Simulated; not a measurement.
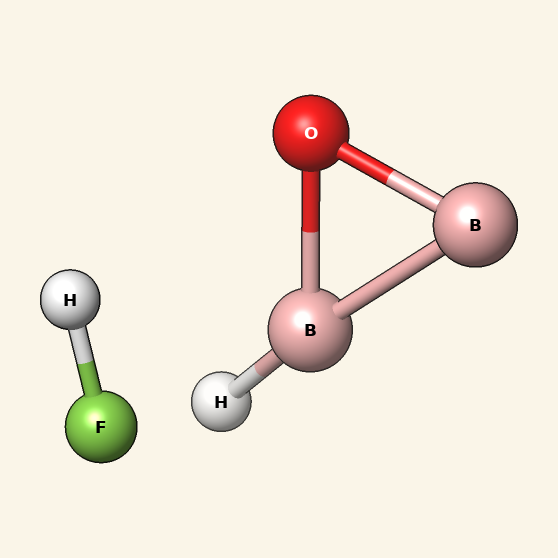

Source: calculation with the program.

Rendered structure (ball-and-stick style).

State: neutral, doublet.

> Count the atoms of each element.

B2FH2O, 6 atoms: 2 boron, 1 fluorine, 2 hydrogen and 1 oxygen. Judged by distances it falls into 2 fragments: B2HO, HF.

> Count the bonded pairs by element.

2 B–O, 1 F–H, 1 B–B, 1 B–H. Sticks follow a distance rule.

> How many sets of symmetry-equivalent atoms are there?

6: 1 B, 1 O, 1 B, 1 F, 1 H, 1 H.

The run behind this (6 atoms in its input) needed 41 s on 2 threads of Arm Neoverse V1. The host was shared, and the program was a development build.
